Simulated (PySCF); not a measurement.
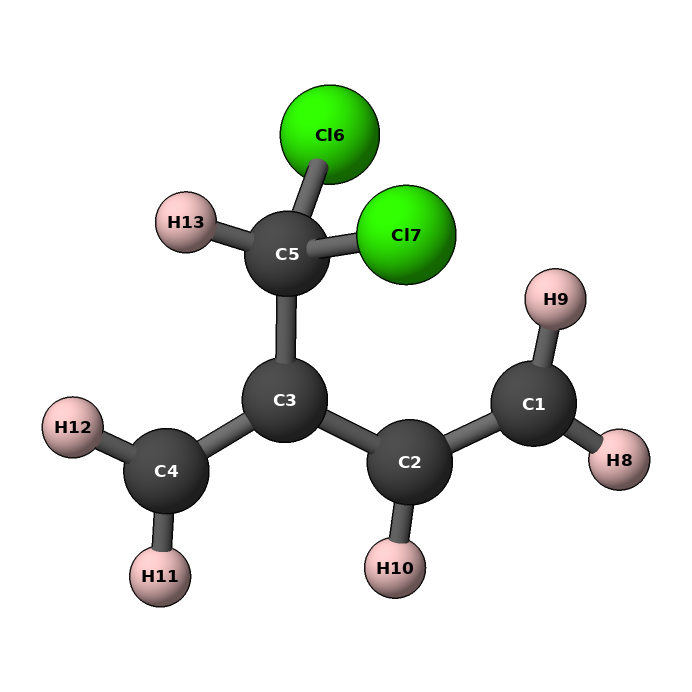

Geometry: an end point of a reaction path computed with GFN2-xTB. Method: GIAO PBE0/pcSseg-1 NMR shielding, non-relativistic, gas phase (PySCF 2.14.0). Principal shieldings σ11 ≤ σ22 ≤ σ33, span Ω = σ33 − σ11, skew κ = 3(σiso − σ22)/Ω.

Give the shielding tensors of the C atoms.

```csv
atom,σ11,σ22,σ33,σiso,Ω,κ
C1,−57.1,51.9,169.9,54.9,227.1,0.04
C2,−61.0,65.4,145.0,49.8,206.0,−0.23
C3,−83.2,33.5,149.4,33.2,232.6,0.00
C4,−29.0,71.0,147.0,63.0,175.9,−0.14
C5,69.0,112.6,118.9,100.2,49.9,−0.75
```

Shieldings and span in ppm.

Timing: the PBE0/pcSseg-1 NMR shielding run behind this (13 atoms in its input) took 25 s (wall time) on one thread of Intel Xeon Platinum 8259CL, with a peak memory of 0.74 GiB. The host was shared, so the time is rough.
